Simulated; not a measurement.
# Molecular dynamics of NaH₁₂BrO₆ (part 1 of 3)

System: NaH₁₂BrO₆ (disordered cell, 20 atoms in the cell).
Method: DFT PBE-D3(BJ), scalar-relativistic, plane waves, PAW, no spin polarisation.

It belongs to a series of runs on one base structure; here: dynamics from the last frame of the run before.

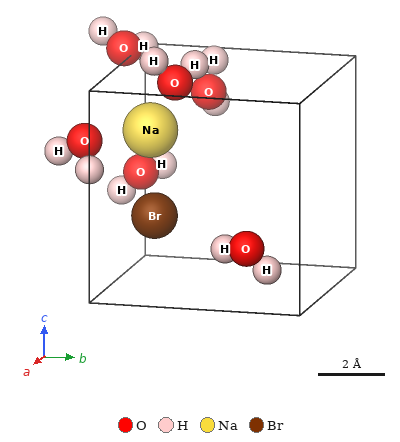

**Figure 1.** The input geometry (spheres-only view of the cell of the calculation, seen slightly off an axis).

Key numbers

| quantity | value |
| --- | --- |
| outcome | finished |
| mean temperature over the second half | 645 K |
| trajectory | 400 steps, 200 fs |
| ensemble | nvt_nose_hoover |
| temperature in the input | 700.0 K |
| time step | 0.5 fs |
| electrons treated | 64 |
| potential energy (free energy of the electrons) (last step) | −7869.7624 eV |
| Fermi energy (last step) | −0.285 eV |
| largest force (length of the vector) (last step) | 4.245 eV/Å |
| hardware | 1 thread of AMD EPYC (Zen 5), 24 GiB of memory available, shared host |
| wall time | 2.8 min |
| peak memory | 0.42 GiB |

Remarks

The input asks for low accuracy. The k-point mesh may be coarse for a cell of this size, so the results may not be converged. So short a trajectory is not equilibrated.

Input
```yaml
accuracy: low
crystal:
  lattice:
    - [6.628223, 0.0, 0.0]
    - [0.0, 6.628223, 0.0]
    - [0.0, 0.0, 6.628223]
  atoms:
    - { symbol: O, position: [0.6074062, 0.30300156, -0.03087489] }
    - { symbol: H, position: [0.64733386, 0.21369524, 0.07374845] }
    - { symbol: H, position: [0.48835966, 0.36490617, 0.03072189] }
    - { symbol: O, position: [0.10432908, 0.32884299, 0.81395175] }
    - { symbol: H, position: [0.05763369, 0.34162496, 0.95409054] }
    - { symbol: H, position: [-0.02256532, 0.32594062, 0.73912071] }
    - { symbol: O, position: [0.73250882, 0.90580867, 0.69873967] }
    - { symbol: H, position: [0.69927029, 0.77441332, 0.63551379] }
    - { symbol: H, position: [0.82605971, 0.95393019, 0.58644241] }
    - { symbol: O, position: [0.23148775, 0.04109455, 0.44865597] }
    - { symbol: H, position: [0.07079597, 0.09999893, 0.45027279] }
    - { symbol: H, position: [0.21417006, -0.05595282, 0.35250851] }
    - { symbol: O, position: [0.96550377, 0.7376898, 0.29188284] }
    - { symbol: H, position: [0.88640364, 0.61439487, 0.26606773] }
    - { symbol: H, position: [0.89953903, 0.81809081, 0.18087522] }
    - { symbol: O, position: [0.198071, 0.95182605, 1.01784376] }
    - { symbol: H, position: [0.06063459, 1.00831662, 1.00089045] }
    - { symbol: H, position: [0.1337662, 0.83398077, 1.07776664] }
    - { symbol: Na, position: [0.41692925, 1.13474594, 0.69243363] }
    - { symbol: Br, position: [0.8134749, 0.26004972, 0.38572843] }
basis:
  ecutwfc: 420.0
kpoints:
  mp_grid: { grid: [1, 1, 1] }
hamiltonian:
  xc: pbe
  dispersion: d3bj
scf:
  occupations: { method: fermi_dirac, width: 0.05 }
  lower_state_search: "off"
md:
  timestep: 0.5
  n_steps: 400
  ensemble: nvt_nose_hoover
  temperature: 700.0
  initial_velocities: maxwell_boltzmann
  seed: 549521
  nose_hoover: { tau: 100.0, chain_length: 3 }
```

Run as:
```bash
dft run input.yaml --threads 1 --pin off --max-ram 3072MiB --backend cpu --events-out ev --progress --plain --runs-dir out
```

What the program printed
```
Warning: md: disabling space-group detection — thermal motion breaks the input geometry's symmetry, so no spatial operation reduces the k-mesh or symmetrises the density; time reversal is kept, so that k and −k are solved as one point where they differ and the mesh holds both, and exact exchange and, on two spinor components, a DFT+U term hold to it where the run has them: on two components no moment then forms, and a state that bears one, which a typed moment (crystal.atoms[].spin; refused beside efield: under a hybrid functional) reaches, can lie lower, under hf by electronvolts; crystal.symmetry.detect: false (a key that needs symmetry detection or time reversal refuses this as the deck is read) with time_reversal: false beside it drops time reversal too
Engine: dft, x86_64-unknown-linux-gnu
Pseudopotentials: kind: paw
Pseudopotential: O, paw, valence charge 6, recommended cutoff 420 eV (normal), O.paw
Pseudopotential: H, paw, valence charge 1, recommended cutoff 420 eV (normal), H.paw
Pseudopotential: Na, paw, valence charge 9, recommended cutoff 420 eV (normal), Na.paw
Pseudopotential: Br, paw, valence charge 7, recommended cutoff 420 eV (normal), Br.paw
Functional definition: PBE
  parameter kappa = 0.804
  parameter beta = 0.06672455060314922
  exchange = pbe_x(kappa = kappa, mu = beta*pi^2/3)
  correlation = pbe_c(beta = beta)
Crystal: 20 atoms, lattice volume = 291.200 Å³
Basis set: ecut = 420 eV, 5695 PW (Γ), exchange–correlation on 90×90×90 points (8 copies of the dense FFT grid, shifted against one another)
Bands: 52, of which v1, the nominal top of the filled ones, is band 32 counted from 1 (31 counted from 0)
Symmetry: 1 space group operations
k-points: 1
Non-local potential: O, projectors of the file, l = 0: 2, l = 1: 2, l = 2: 1
Non-local potential: H, projectors of the file, l = 0: 2, l = 1: 1
Non-local potential: Na, projectors of the file, l = 0: 3, l = 1: 2, l = 2: 1
Non-local potential: Br, projectors of the file, l = 0: 2, l = 1: 2, l = 2: 2
PAW form: soft (Blöchl's): semilocal exchange-correlation on the pseudo side does not see the compensation charge
PAW one-centre angular grid: O, 110 points (default); XC on 64 Gauss nodes
PAW one-centre angular grid: H, 110 points (default); XC on 64 Gauss nodes
PAW one-centre angular grid: Na, 110 points (default); XC on 64 Gauss nodes
PAW one-centre angular grid: Br, 110 points (default); XC on 64 Gauss nodes
Initial density: superposition of atomic densities (neutral atoms: chi_scale 0, normalization atom), corrected by the library's trained network
Initial wavefunctions: pseudopotential atomic-orbital guess
Functional: x = pbe(κ = 0.804, μ = 0.2195149727645171), c = pbe(β = 0.06672455060314922)
SCF iter   1: F=—  HF=-7869.039826 eV  |F-HF|=—  |Δ(HF+E_count)|=         —  Δρ=3.04e-3  dr2=2.69e-2  ethr=1.77e-3  ⟨swp⟩=6.0  Hψ=237  notcnv=0  defer=9
preconditioner: auto → Resta (q_TF=auto, 2.119 Å⁻¹)  ε∞=2.0  [insulator: Δε(μ)=3.779 eV  Ē_g=17.212 eV  σ=0.050 eV  W_gap=1.00  n_scr=32 (ndim 8)  ℏωp=17.1 eV  f_vac=0.329  D(μ)=0.00/eV (n_scr^D=0)  ε∞_Penn≈2.0]
SCF iter   2: F=—  HF=-7869.028874 eV  |F-HF|=—  |Δ(HF+E_count)|=   1.10e-2  Δρ=1.31e-3  dr2=4.50e-3  ethr=4.21e-5  ⟨swp⟩=2.0  Hψ=84  notcnv=0  defer=12
SCF iter   3: F=—  HF=-7869.027396 eV  |F-HF|=—  |Δ(HF+E_count)|=   1.48e-3  Δρ=5.70e-4  dr2=1.01e-3  ethr=7.02e-6  ⟨swp⟩=2.0  Hψ=69  notcnv=0  defer=12
SCF iter   4: F=—  HF=-7869.027108 eV  |F-HF|=—  |Δ(HF+E_count)|=   2.87e-4  Δρ=1.77e-4  dr2=1.02e-4  ethr=1.59e-6  ⟨swp⟩=2.0  Hψ=68  notcnv=0  defer=12
SCF iter   5: F=—  HF=-7869.027082 eV  |F-HF|=—  |Δ(HF+E_count)|=   2.62e-5  Δρ=4.83e-5  dr2=7.97e-6  ethr=1.59e-7  ⟨swp⟩=2.0  Hψ=61  notcnv=0  defer=12
SCF iter   6: F=—  HF=-7869.027056 eV  |F-HF|=—  |Δ(HF+E_count)|=   2.58e-5  Δρ=1.68e-5  dr2=7.99e-7  ethr=1.25e-8  ⟨swp⟩=2.0  Hψ=63  notcnv=0  defer=12
SCF iter   7: F=—  HF=-7869.027056 eV  |F-HF|=—  |Δ(HF+E_count)|=   4.80e-7  Δρ=1.21e-5  dr2=3.22e-7  ethr=1.25e-9  ⟨swp⟩=2.0  Hψ=67  notcnv=0  defer=12
SCF iter   8: F=-7869.027056 eV  HF=-7869.027056 eV  |F-HF|=1.06e-8  |Δ(HF+E_count)|=   1.07e-7  Δρ=2.30e-6  dr2=1.34e-8  ethr=3.13e-11  ⟨swp⟩=4.0  Hψ=201  notcnv=0
SCF 1 converged in 8 iterations: F = -7869.027056 eV  dr2 = 1.34e-8
  greatest PAW one-centre occupation: 0.999 electrons in one spin orbital (limit 2), on the Na atom at site 18 (counted from 0), in its partial waves of l = 0
md step     0: t =     0.00 fs  T =   700.0 K  F+E_penalty+E_count = -7869.02705588 eV  E_kin = 1.719158 eV  conserved = -7867.30789790 eV  (8 SCF iters)
Initial density: handed on by an earlier stage of this run
Initial wavefunctions: those handed on with the density
iter 1 solved again at ethr=1.39e-5 eV; its pass at ethr=3.10e-3 eV (dr2=8.91e-3 eV) is discarded
SCF iter   1: F=—  HF=-7868.929953 eV  |F-HF|=—  |Δ(HF+E_count)|=         —  Δρ=3.01e-3  dr2=9.06e-3  ethr=1.39e-5  ⟨swp⟩=4.0  Hψ=273  notcnv=0
preconditioner: auto → Resta (q_TF=auto, 2.119 Å⁻¹)  ε∞=2.0  [insulator: Δε(μ)=3.687 eV  Ē_g=17.174 eV  σ=0.050 eV  W_gap=1.00  n_scr=32 (ndim 8)  ℏωp=17.1 eV  f_vac=0.332  D(μ)=0.00/eV (n_scr^D=0)  ε∞_Penn≈2.0]
SCF iter   2: F=—  HF=-7868.929499 eV  |F-HF|=—  |Δ(HF+E_count)|=   4.54e-4  Δρ=1.47e-3  dr2=1.92e-3  ethr=1.39e-5  ⟨swp⟩=2.0  Hψ=70  notcnv=0
SCF iter   3: F=—  HF=-7868.929777 eV  |F-HF|=—  |Δ(HF+E_count)|=   2.78e-4  Δρ=5.58e-4  dr2=4.84e-4  ethr=3.01e-6  ⟨swp⟩=2.0  Hψ=72  notcnv=0
SCF iter   4: F=—  HF=-7868.929759 eV  |F-HF|=—  |Δ(HF+E_count)|=   1.82e-5  Δρ=7.00e-5  dr2=1.70e-5  ethr=7.56e-7  ⟨swp⟩=2.0  Hψ=74  notcnv=0
SCF iter   5: F=—  HF=-7868.929752 eV  |F-HF|=—  |Δ(HF+E_count)|=   7.32e-6  Δρ=3.96e-5  dr2=3.67e-6  ethr=2.65e-8  ⟨swp⟩=2.0  Hψ=78  notcnv=0
SCF iter   6: F=—  HF=-7868.929752 eV  |F-HF|=—  |Δ(HF+E_count)|=   4.64e-7  Δρ=1.37e-5  dr2=4.79e-7  ethr=5.73e-9  ⟨swp⟩=2.0  Hψ=76  notcnv=0
SCF iter   7: F=—  HF=-7868.929752 eV  |F-HF|=—  |Δ(HF+E_count)|=   3.46e-9  Δρ=2.85e-6  dr2=2.42e-8  ethr=7.48e-10  ⟨swp⟩=2.0  Hψ=70  notcnv=0
SCF iter   8: F=-7868.929752 eV  HF=-7868.929752 eV  |F-HF|=2.07e-9  |Δ(HF+E_count)|=   6.48e-9  Δρ=1.18e-6  dr2=3.40e-9  ethr=3.13e-11  ⟨swp⟩=5.0  Hψ=149  notcnv=0
SCF 2 converged in 8 iterations: F = -7868.929752 eV  dr2 = 3.40e-9
md step     1: t =     0.50 fs  T =   661.6 K  F+E_penalty+E_count = -7868.92975152 eV  E_kin = 1.624840 eV  conserved = -7867.30491167 eV  (8 SCF iters)
[... from here on the SCF iterations and repeated set-up lines of each step are left out, up to the last step ...]
md step     2: t =     1.00 fs  T =   646.7 K  F+E_penalty+E_count = -7868.89175683 eV  E_kin = 1.588311 eV  conserved = -7867.30345065 eV  (7 SCF iters)
md step     3: t =     1.50 fs  T =   664.4 K  F+E_penalty+E_count = -7868.93581924 eV  E_kin = 1.631619 eV  conserved = -7867.30421578 eV  (8 SCF iters)
md step     4: t =     2.00 fs  T =   710.3 K  F+E_penalty+E_count = -7869.05070206 eV  E_kin = 1.744394 eV  conserved = -7867.30633845 eV  (7 SCF iters)
md step     5: t =     2.50 fs  T =   771.2 K  F+E_penalty+E_count = -7869.20291753 eV  E_kin = 1.894108 eV  conserved = -7867.30885412 eV  (6 SCF iters)
md step     6: t =     3.00 fs  T =   830.8 K  F+E_penalty+E_count = -7869.35177789 eV  E_kin = 2.040416 eV  conserved = -7867.31141162 eV  (4 SCF iters)
md step     7: t =     3.50 fs  T =   872.5 K  F+E_penalty+E_count = -7869.45673389 eV  E_kin = 2.142907 eV  conserved = -7867.31386306 eV  (4 SCF iters)
md step     8: t =     4.00 fs  T =   882.0 K  F+E_penalty+E_count = -7869.48167668 eV  E_kin = 2.166049 eV  conserved = -7867.31562396 eV  (4 SCF iters)
md step     9: t =     4.50 fs  T =   851.1 K  F+E_penalty+E_count = -7869.40547348 eV  E_kin = 2.090215 eV  conserved = -7867.31518804 eV  (5 SCF iters)
md step    10: t =     5.00 fs  T =   787.3 K  F+E_penalty+E_count = -7869.24449643 eV  E_kin = 1.933523 eV  conserved = -7867.31081957 eV  (8 SCF iters)
md step    11: t =     5.50 fs  T =   720.5 K  F+E_penalty+E_count = -7869.07361925 eV  E_kin = 1.769589 eV  conserved = -7867.30378815 eV  (5 SCF iters)
md step    12: t =     6.00 fs  T =   692.0 K  F+E_penalty+E_count = -7869.00021981 eV  E_kin = 1.699531 eV  conserved = -7867.30036013 eV  (4 SCF iters)
md step    13: t =     6.50 fs  T =   720.3 K  F+E_penalty+E_count = -7869.07405941 eV  E_kin = 1.769009 eV  conserved = -7867.30463622 eV  (4 SCF iters)
md step    14: t =     7.00 fs  T =   781.9 K  F+E_penalty+E_count = -7869.23265671 eV  E_kin = 1.920193 eV  conserved = -7867.31195444 eV  (5 SCF iters)
md step    15: t =     7.50 fs  T =   833.6 K  F+E_penalty+E_count = -7869.36423652 eV  E_kin = 2.047392 eV  conserved = -7867.31622222 eV  (5 SCF iters)
md step    16: t =     8.00 fs  T =   846.9 K  F+E_penalty+E_count = -7869.39684202 eV  E_kin = 2.079857 eV  conserved = -7867.31622481 eV  (4 SCF iters)
md step    17: t =     8.50 fs  T =   818.2 K  F+E_penalty+E_count = -7869.32369061 eV  E_kin = 2.009431 eV  conserved = -7867.31334329 eV  (5 SCF iters)
md step    18: t =     9.00 fs  T =   763.3 K  F+E_penalty+E_count = -7869.18520373 eV  E_kin = 1.874665 eV  conserved = -7867.30945832 eV  (5 SCF iters)
md step    19: t =     9.50 fs  T =   704.8 K  F+E_penalty+E_count = -7869.03883637 eV  E_kin = 1.730890 eV  conserved = -7867.30670473 eV  (5 SCF iters)
md step    20: t =    10.00 fs  T =   659.3 K  F+E_penalty+E_count = -7868.92662106 eV  E_kin = 1.619284 eV  conserved = -7867.30594452 eV  (7 SCF iters)
md step    21: t =    10.50 fs  T =   632.9 K  F+E_penalty+E_count = -7868.86196687 eV  E_kin = 1.554462 eV  conserved = -7867.30597475 eV  (5 SCF iters)
md step    22: t =    11.00 fs  T =   626.0 K  F+E_penalty+E_count = -7868.84485108 eV  E_kin = 1.537501 eV  conserved = -7867.30569181 eV  (4 SCF iters)
md step    23: t =    11.50 fs  T =   639.2 K  F+E_penalty+E_count = -7868.87717261 eV  E_kin = 1.569838 eV  conserved = -7867.30555591 eV  (4 SCF iters)
md step    24: t =    12.00 fs  T =   671.6 K  F+E_penalty+E_count = -7868.95772629 eV  E_kin = 1.649373 eV  conserved = -7867.30645721 eV  (4 SCF iters)
md step    25: t =    12.50 fs  T =   716.7 K  F+E_penalty+E_count = -7869.07057876 eV  E_kin = 1.760157 eV  conserved = -7867.30840332 eV  (4 SCF iters)
md step    26: t =    13.00 fs  T =   762.4 K  F+E_penalty+E_count = -7869.18518872 eV  E_kin = 1.872447 eV  conserved = -7867.31059133 eV  (4 SCF iters)
md step    27: t =    13.50 fs  T =   795.5 K  F+E_penalty+E_count = -7869.26826913 eV  E_kin = 1.953797 eV  conserved = -7867.31217382 eV  (4 SCF iters)
md step    28: t =    14.00 fs  T =   806.9 K  F+E_penalty+E_count = -7869.29691673 eV  E_kin = 1.981795 eV  conserved = -7867.31265887 eV  (4 SCF iters)
md step    29: t =    14.50 fs  T =   795.0 K  F+E_penalty+E_count = -7869.26683844 eV  E_kin = 1.952461 eV  conserved = -7867.31173509 eV  (5 SCF iters)
md step    30: t =    15.00 fs  T =   767.6 K  F+E_penalty+E_count = -7869.19725581 eV  E_kin = 1.885284 eV  conserved = -7867.30914107 eV  (8 SCF iters)
md step    31: t =    15.50 fs  T =   742.8 K  F+E_penalty+E_count = -7869.13289298 eV  E_kin = 1.824270 eV  conserved = -7867.30560160 eV  (5 SCF iters)
md step    32: t =    16.00 fs  T =   742.0 K  F+E_penalty+E_count = -7869.12948638 eV  E_kin = 1.822280 eV  conserved = -7867.30399144 eV  (4 SCF iters)
md step    33: t =    16.50 fs  T =   774.1 K  F+E_penalty+E_count = -7869.21121901 eV  E_kin = 1.901053 eV  conserved = -7867.30674670 eV  (4 SCF iters)
md step    34: t =    17.00 fs  T =   823.9 K  F+E_penalty+E_count = -7869.33862181 eV  E_kin = 2.023395 eV  conserved = -7867.31158070 eV  (5 SCF iters)
md step    35: t =    17.50 fs  T =   864.3 K  F+E_penalty+E_count = -7869.44066131 eV  E_kin = 2.122712 eV  conserved = -7867.31404661 eV  (5 SCF iters)
md step    36: t =    18.00 fs  T =   879.3 K  F+E_penalty+E_count = -7869.47691753 eV  E_kin = 2.159629 eV  conserved = -7867.31309520 eV  (5 SCF iters)
md step    37: t =    18.50 fs  T =   871.3 K  F+E_penalty+E_count = -7869.45531990 eV  E_kin = 2.139739 eV  conserved = -7867.31106794 eV  (4 SCF iters)
```
